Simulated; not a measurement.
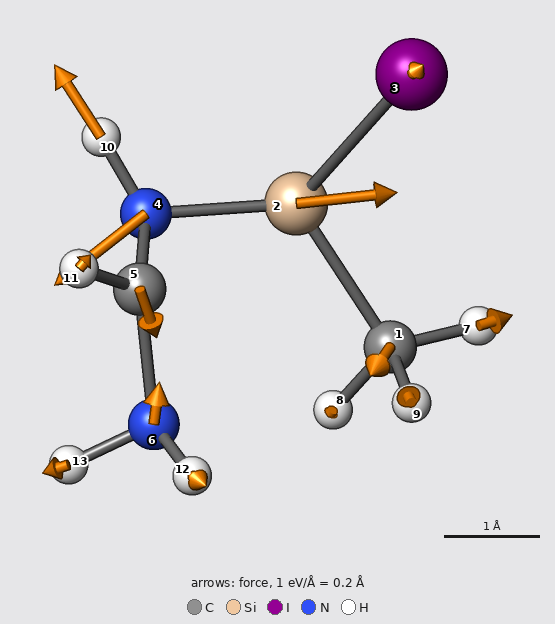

Starting geometry of C2H7IN2Si with the computed forces as orange arrows. A ball-and-stick model, seen at a tilt.

The run was meant to prepare an end point of a later path (torsion) calculation, from a guessed geometry; whether the relaxed structure still is that end point isn't judged here.

Computed with RKS PBE-D4/def2-SVP. Settings: no spin polarisation; force threshold 0.015 eV/Å; at most 40 steps.

**What follows when this structure is relaxed?**

It isn't relaxed: the largest force vector, on N4, is 6.29 eV/Å. The final displacements have little in common with the starting forces (cosine between the two patterns −0.02). H13 moves most after the best rigid fit: 2.63 Å. Largest moves by element: H 2.63 Å, I 1.44 Å, N 1.01 Å, C 0.55 Å, Si 0.47 Å. Among the contacts that change: I3–H13 5.515 → 2.474 Å, Si2–C5 2.375 → 3.059 Å, Si2–N4 1.611 → 1.981 Å, Si2–I3 2.447 → 2.677 Å. Among the angles between lasting bonds that change: Si2–N4–C5 103.1° → 135.4°, C1–Si2–N4 120.6° → 94.0°, I3–Si2–N4 114.2° → 97.4°. After 31 accepted moves (32 points after the start) the energy has fallen by 3.285 eV. Largest force component: 4.8 eV/Å at the start, 0.012 eV/Å at the end. The line search rejected the trial step at point 27 of the run, counted from 0. The run took 100 s on 2 threads of Arm Neoverse V2 (shared host), peak memory 0.2 GiB.
